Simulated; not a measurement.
# BH3O: molecular dynamics (part 3 of 3)

Continued. System: BH3O. Method: RKS BLYP-D4/def2-SVP. One setting was made poor on purpose. It belongs to a series of runs on one base structure; here: dynamics from the start.

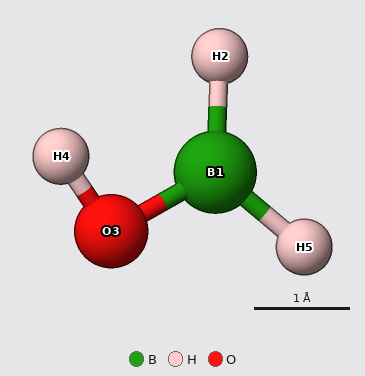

Figure 1. The geometry at step 15 of the log (ball-and-stick view, seen at an oblique angle; atoms are numbered from 1 in the order of the input).

### Log, continued
```
md step   224: t =   112.00 fs  T =   375.1 K  F+E_penalty+E_count = -2769.63285099 eV  E_kin = 0.145438 eV  conserved = -2769.85900258 eV  (26 SCF iters, 3 dispersion substeps)
md step   225: t =   112.50 fs  T =   317.2 K  F+E_penalty+E_count = -2769.62860871 eV  E_kin = 0.123003 eV  conserved = -2769.85897556 eV  (26 SCF iters, 3 dispersion substeps)
md step   226: t =   113.00 fs  T =   285.7 K  F+E_penalty+E_count = -2769.62994978 eV  E_kin = 0.110787 eV  conserved = -2769.85899542 eV  (26 SCF iters, 3 dispersion substeps)
md step   227: t =   113.50 fs  T =   276.7 K  F+E_penalty+E_count = -2769.63657628 eV  E_kin = 0.107293 eV  conserved = -2769.85905962 eV  (26 SCF iters, 3 dispersion substeps)
md step   228: t =   114.00 fs  T =   285.8 K  F+E_penalty+E_count = -2769.64757747 eV  E_kin = 0.110832 eV  conserved = -2769.85915352 eV  (26 SCF iters, 3 dispersion substeps)
md step   229: t =   114.50 fs  T =   308.9 K  F+E_penalty+E_count = -2769.66168345 eV  E_kin = 0.119777 eV  conserved = -2769.85925423 eV  (25 SCF iters, 3 dispersion substeps)
md step   230: t =   115.00 fs  T =   342.2 K  F+E_penalty+E_count = -2769.67757474 eV  E_kin = 0.132707 eV  conserved = -2769.85933792 eV  (26 SCF iters, 3 dispersion substeps)
md step   231: t =   115.50 fs  T =   382.9 K  F+E_penalty+E_count = -2769.69417682 eV  E_kin = 0.148496 eV  conserved = -2769.8
md step   243: t =   121.50 fs  T =   605.9 K  F+E_penalty+E_count = -2769.87649009 eV  E_kin = 0.234951 eV  conserved = -2769.85953446 eV  (26 SCF iters, 3 dispersion substeps)
md step   244: t =   122.00 fs  T =   576.9 K  F+E_penalty+E_count = -2769.89385144 eV  E_kin = 0.223717 eV  conserved = -2769.85963127 eV  (26 SCF iters, 3 dispersion substeps)
md step   245: t =   122.50 fs  T =   545.5 K  F+E_penalty+E_count = -2769.91066981 eV  E_kin = 0.211535 eV  conserved = -2769.85973697 eV  (25 SCF iters, 3 dispersion substeps)
md step   246: t =   123.00 fs  T =   512.0 K  F+E_penalty+E_count = -2769.92602531 eV  E_kin = 0.198543 eV  conserved = -2769.85983737 eV  (26 SCF iters, 3 dispersion substeps)
md step   247: t =   123.50 fs  T =   477.0 K  F+E_penalty+E_count = -2769.93917900 eV  E_kin = 0.184957 eV  conserved = -2769.85991781 eV  (26 SCF iters, 3 dispersion substeps)
md step   248: t =   124.00 fs  T =   441.5 K  F+E_penalty+E_count = -2769.94975630 eV  E_kin = 0.171194 eV  conserved = -2769.85996682 eV  (26 SCF iters, 3 dispersion substeps)
md step   249: t =   124.50 fs  T =   407.2 K  F+E_penalty+E_count = -2769.95784652 eV  E_kin = 0.157898 eV  conserved = -2769.85998134 eV  (26 SCF iters, 3 dispersion substeps)
these checks for a lower state are left out or cut short: starts, cluster_reference, orbital_swaps, neighbouring_geometries, increment
471 factors; their error is unknown
mean field evaluation 1952: about -2769.8872 eV, gradient 5.5e-2 eV
mean field -2769.88719982 eV, -101.7914770966 hartree, gradient 2.0e-5 eV, S^2 0.000000; 0 other end points of the search recorded, 0 dependent functions left out
the calculation of the forces begins
reference -2769.88744617 eV, -101.7914861496 hartree; 8, 8 occupied and 35, 35 virtual orbitals, 471 factors
471 factors; their error is unknown
mean field -2769.88719982 eV, -101.7914770966 hartree, gradient 2.0e-5 eV, S^2 0.000000; 1 other end points of the search recorded, 0 dependent functions left out
the calculation of the forces begins
reference -2769.88744617 eV, -101.7914861496 hartree; 8, 8 occupied and 35, 35 virtual orbitals, 471 factors
md step   250: t =   125.00 fs  T =   376.2 K  F+E_penalty+E_count = -2769.96397050 eV  E_kin = 0.145871 eV  conserved = -2769.85996917 eV  (23 SCF iters, 3 dispersion substeps)
```

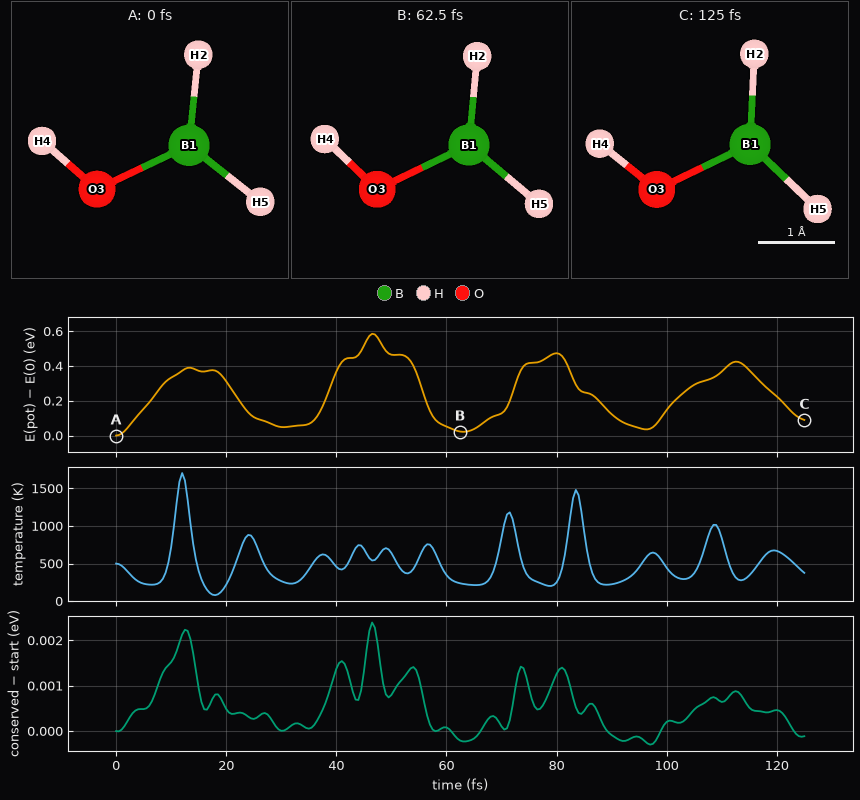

Figure 2. Frames of the molecular dynamics (ball-and-stick, seen on its broad side) above the curves, on which the letters mark them. The trajectory kept here has 251 frames over 125 fs. The temperature starts at 500 K, ranges from 79 to 1705 K and averages 502 K over the second half. The potential energy ends 0.090 eV above its first value. The conserved quantity stays within 0.0027 eV. After an unweighted best fit of the last frame on the first, the root-mean-square displacement is 0.05 Å.

```
Total energy: -2769.96421685 eV, -101.7943074199 hartree
Atom 0 at    -0.043630    -0.028265    -0.057424 Å, force     0.301974    -0.984555    -1.320978 eV/Å
Atom 1 at     0.186650    -0.146320     1.129432 Å, force    -0.243958     0.382273     0.115727 eV/Å
Atom 2 at     0.941315    -0.402068    -0.952123 Å, force    -0.486589     0.507723     0.309104 eV/Å
Atom 3 at     1.808454    -0.609965    -0.558044 Å, force    -0.011237    -0.057350     0.175444 eV/Å
Atom 4 at    -1.109713     0.205292    -0.657061 Å, force     0.439809     0.151909     0.720703 eV/Å
Dipole moment:     0.332041    -0.058207     0.143441 e Å
```

### Trajectory as extended XYZ (Å, eV, eV/Å), 18 of the 251 frames kept, from step=0 to step=250
```
5
Properties=species:S:1:pos:R:3:forces:R:3 step=0 time_fs=0.0 energy=-2770.05375 temperature=500.0
B    -0.0442   -0.0668   -0.0746    0.0016   0.0013  -0.0011
H     0.1322   -0.1334    1.1297   -0.0007  -0.0006   0.0008
O     0.9465   -0.3789   -0.9493   -0.0015  -0.0008  -0.0010
H     1.7763   -0.6504   -0.5119    0.0008   0.0004   0.0009
H    -1.0993    0.2775   -0.5638   -0.0003  -0.0002   0.0004
5
Properties=species:S:1:pos:R:3:forces:R:3 step=15 time_fs=7.5 energy=-2769.80112 temperature=230.1
B    -0.0172   -0.0769   -0.0710   -2.0932   0.6912   0.1539
H     0.1317   -0.1793    1.1621    0.0260   0.0929  -0.5886
O     0.9297   -0.3845   -0.9597    1.1102  -0.0126   0.3646
H     1.6728   -0.4696   -0.3404    1.1739  -0.6206  -0.4959
H    -1.0185    0.3404   -0.6417   -0.2169  -0.1510   0.5660
5
Properties=species:S:1:pos:R:3:forces:R:3 step=29 time_fs=14.5 energy=-2769.67477 temperature=552.3
B    -0.0782   -0.0599   -0.0732    1.6298  -0.3473   0.1370
H     0.1940   -0.3010    1.1439   -0.5927   0.4620  -0.7319
O     0.9601   -0.4134   -0.9554   -0.0761   1.4059   1.0026
H     1.8442   -0.2433   -0.4986   -1.1721  -0.8903  -0.5122
H    -1.0802    0.5117   -0.5096    0.2111  -0.6303   0.1045
5
Properties=species:S:1:pos:R:3:forces:R:3 step=44 time_fs=22.0 energy=-2769.83527 temperature=565.7
B    -0.0645   -0.0610   -0.0803    0.9496  -0.2899   0.0449
H     0.1119   -0.2648    1.1019   -0.0199   0.1829   0.2687
O     0.9552   -0.4047   -0.9462    0.0464   1.0350   0.1127
H     1.8752   -0.3400   -0.5690   -1.0149  -0.5905  -0.0624
H    -1.0979    0.4468   -0.4670    0.0389  -0.3375  -0.3639
5
Properties=species:S:1:pos:R:3:forces:R:3 step=59 time_fs=29.5 energy=-2770.00214 temperature=283.5
B    -0.0207   -0.0726   -0.0797   -1.7405   0.2315   0.8756
H     0.0394   -0.1530    1.1427    0.3979  -0.0068  -0.1633
O     0.9356   -0.3721   -0.9449    1.2612  -0.2977  -0.6477
H     1.7771   -0.6462   -0.5302    0.0434  -0.0208  -0.0289
H    -1.0864    0.2483   -0.5742    0.0380   0.0938  -0.0357
5
Properties=species:S:1:pos:R:3:forces:R:3 step=74 time_fs=37.0 energy=-2769.91787 temperature=607.7
B    -0.0596   -0.0731   -0.0545    0.9570  -0.1377  -0.8661
H     0.1784   -0.0784    1.1655   -0.3574  -0.1054  -0.5153
O     0.9592   -0.3597   -0.9579   -1.1683  -0.1293   0.6151
H     1.6878   -0.8354   -0.5351    0.6297   0.1379   0.2307
H    -1.0933    0.1706   -0.6550   -0.0610   0.2345   0.5356
5
Properties=species:S:1:pos:R:3:forces:R:3 step=88 time_fs=44.0 energy=-2769.59048 temperature=745.4
B    -0.1077   -0.0793   -0.0538    2.9258  -0.0053  -1.5650
H     0.3183    0.0048    1.0779   -0.7835  -0.2683   0.4765
O     0.9946   -0.3513   -0.9591   -2.9109   0.0014   0.5625
H     1.6038   -0.9901   -0.5626    0.6133   0.2199   0.3971
H    -1.1949    0.1757   -0.5302    0.1552   0.0523   0.1289
5
Properties=species:S:1:pos:R:3:forces:R:3 step=103 time_fs=51.5 energy=-2769.58846 temperature=445.9
B    -0.0655   -0.0881   -0.1155    0.0916   0.8056   2.6891
H     0.2115    0.0064    1.1337   -0.1733  -0.5142  -0.7824
O     0.9755   -0.3490   -0.9395   -0.4448  -1.0782  -0.7167
H     1.6190   -0.9696   -0.5147   -0.1009   0.8968  -0.1273
H    -1.2542    0.2119   -0.2818    0.6274  -0.1101  -1.0626
5
Properties=species:S:1:pos:R:3:forces:R:3 step=118 time_fs=59.0 energy=-2769.98740 temperature=472.4
B    -0.0369   -0.0720   -0.0855   -0.7511   0.0607   0.2352
H     0.1303   -0.1406    1.0899    0.2070  -0.0861   0.7346
O     0.9473   -0.3647   -0.9472    0.9553  -0.6601  -0.1007
H     1.7220   -0.7548   -0.4629   -0.3860   0.4827  -0.4907
H    -1.1351    0.2197   -0.4886   -0.0252   0.2027  -0.3783
5
Properties=species:S:1:pos:R:3:forces:R:3 step=132 time_fs=66.0 energy=-2769.99686 temperature=215.8
B    -0.0462   -0.0644   -0.0624    0.2785  -0.4710  -0.1517
H     0.1353   -0.2164    1.1734   -0.2247   0.2875  -0.7812
O     0.9447   -0.3778   -0.9554    0.1114   0.2140   0.5777
H     1.7864   -0.6040   -0.5060   -0.0975  -0.0934  -0.1276
H    -1.0632    0.2716   -0.6474   -0.0679   0.0630   0.4828
5
Properties=species:S:1:pos:R:3:forces:R:3 step=147 time_fs=73.5 energy=-2769.67867 temperature=573.9
B    -0.0563   -0.0819   -0.0497    0.6848   0.7558  -2.6695
H     0.0137   -0.1860    1.0905    0.2452  -0.2688   1.7716
O     0.9466   -0.3991   -0.9456   -0.5521   0.6081   0.0130
H     1.8899   -0.3220   -0.7263    0.0275  -0.5862   0.5816
H    -0.9659    0.4852   -0.6361   -0.4054  -0.5089   0.3033
5
Properties=species:S:1:pos:R:3:forces:R:3 step=162 time_fs=81.0 energy=-2769.59623 temperature=435.4
B    -0.0428   -0.0747   -0.0875   -0.4162   0.4952   2.1402
H    -0.0358   -0.2176    1.2180    0.4282   0.0337  -1.4682
O     0.9453   -0.4069   -0.9336   -0.4945   0.4051  -1.0010
H     1.8783   -0.2639   -0.7650    0.6032  -0.4824   0.6686
H    -1.0289    0.5052   -0.5101   -0.1207  -0.4516  -0.3395
5
Properties=species:S:1:pos:R:3:forces:R:3 step=176 time_fs=88.0 energy=-2769.86496 temperature=230.5
B    -0.0360   -0.0362   -0.0896   -0.8724  -0.8733   0.0201
H     0.1008   -0.2834    1.0557    0.3107   0.3321   1.1476
O     0.9439   -0.4008   -0.9406    0.3877   0.7644  -0.7712
H     1.8329   -0.4785   -0.5344   -0.3502  -0.3154   0.0481
H    -1.1711    0.2759   -0.4441    0.5242   0.0922  -0.4446
5
Properties=species:S:1:pos:R:3:forces:R:3 step=191 time_fs=95.5 energy=-2770.01491 temperature=503.1
B    -0.0477   -0.0547   -0.0738    0.4901  -0.4850   0.3298
H     0.1929   -0.1659    1.1514   -0.3141   0.2244  -0.6141
O     0.9471   -0.3838   -0.9556    0.2559   0.0101   0.7233
H     1.7561   -0.6434   -0.4449   -0.4019   0.1328  -0.5180
H    -1.1125    0.2513   -0.5604   -0.0300   0.1177   0.0790
5
Properties=species:S:1:pos:R:3:forces:R:3 step=206 time_fs=103.0 energy=-2769.80908 temperature=293.0
B    -0.0462   -0.1006   -0.0532    0.2569   1.5924  -1.1800
H     0.1764    0.1008    1.1210   -0.1323  -0.6714   0.2500
O     0.9470   -0.3582   -0.9587    0.3338  -1.4141   0.9599
H     1.6711   -0.8497   -0.4913    0.0494   0.6286  -0.4492
H    -1.0251    0.2782   -0.6566   -0.5079  -0.1354   0.4193
5
Properties=species:S:1:pos:R:3:forces:R:3 step=221 time_fs=110.5 energy=-2769.67061 temperature=706.1
B    -0.0298   -0.0829   -0.0835   -1.6538   1.3507   1.3163
H     0.0270    0.1331    1.1374    0.5219  -0.6536  -0.2282
O     0.9498   -0.3642   -0.9277    0.4188  -0.9096  -1.4999
H     1.7383   -0.9227   -0.8086    0.0346   0.4631   0.6583
H    -1.1619    0.2241   -0.5225    0.6785  -0.2505  -0.2465
5
Properties=species:S:1:pos:R:3:forces:R:3 step=235 time_fs=117.5 energy=-2769.75914 temperature=577.1
B    -0.0502   -0.0343   -0.0787    1.0584  -1.0185   0.6366
H     0.0631   -0.0463    1.1403    0.2786   0.0968  -0.0547
O     0.9557   -0.3874   -0.9292   -1.5241   0.4725  -0.9312
H     1.8088   -0.8159   -0.8456    0.4747   0.0399   0.9217
H    -1.1450    0.1441   -0.5154   -0.2876   0.4092  -0.5724
5
Properties=species:S:1:pos:R:3:forces:R:3 step=250 time_fs=125.0 energy=-2769.96397 temperature=376.2
B    -0.0436   -0.0283   -0.0574    0.3020  -0.9846  -1.3210
H     0.1866   -0.1463    1.1294   -0.2440   0.3823   0.1157
O     0.9413   -0.4021   -0.9521   -0.4866   0.5077   0.3091
H     1.8085   -0.6100   -0.5580   -0.0112  -0.0574   0.1754
H    -1.1097    0.2053   -0.6571    0.4398   0.1519   0.7207
```

This output came from the following input.

### Input file
```yaml
crystal:
  periodic: [false, false, false]
  atoms:
    - { symbol: B, position_ang: [-0.044183, -0.066798, -0.074557] }
    - { symbol: H, position_ang: [0.132202, -0.133413, 1.129714] }
    - { symbol: O, position_ang: [0.946489, -0.378851, -0.949347] }
    - { symbol: H, position_ang: [1.776326, -0.650378, -0.51187] }
    - { symbol: H, position_ang: [-1.099334, 0.27754, -0.56384] }
basis:
  gaussian: { orbitals: def2-SVP }
hamiltonian:
  xc: blyp
  dispersion: d4
md:
  timestep: 0.5
  n_steps: 250
  ensemble: nvt_nose_hoover
  temperature: 500.0
  initial_velocities: maxwell_boltzmann
  seed: 297203
  nose_hoover: { tau: 3.0, chain_length: 1 }
```

Run as:
```bash
dft run input.yaml --threads 1 --pin off --max-ram 2048MiB --backend cpu --events-out ev --progress --plain --runs-dir out
```

### Summary

```json
{"quantity": "outcome", "value": "finished"}
{"quantity": "mean temperature over the second half", "value": "502 K"}
{"quantity": "trajectory", "value": "250 steps, 125 fs"}
{"quantity": "ensemble", "value": "nvt_nose_hoover"}
{"quantity": "temperature in the input", "value": "500.0 K"}
{"quantity": "time step", "value": "0.5 fs"}
{"quantity": "potential energy (last step)", "value": "−2769.9642 eV"}
{"quantity": "mean-field energy (last step)", "value": "−2769.8874 eV"}
{"quantity": "largest force (length of the vector) (last step)", "value": "1.675 eV/Å"}
{"quantity": "hardware", "value": "1 thread of AMD EPYC (Zen 3), 192 GiB of memory available, shared host"}
{"quantity": "wall time", "value": "2.6 min"}
{"quantity": "peak memory", "value": "0.1 GiB"}
```

A deliberately poor setting: thermostat time. So short a trajectory is not equilibrated.
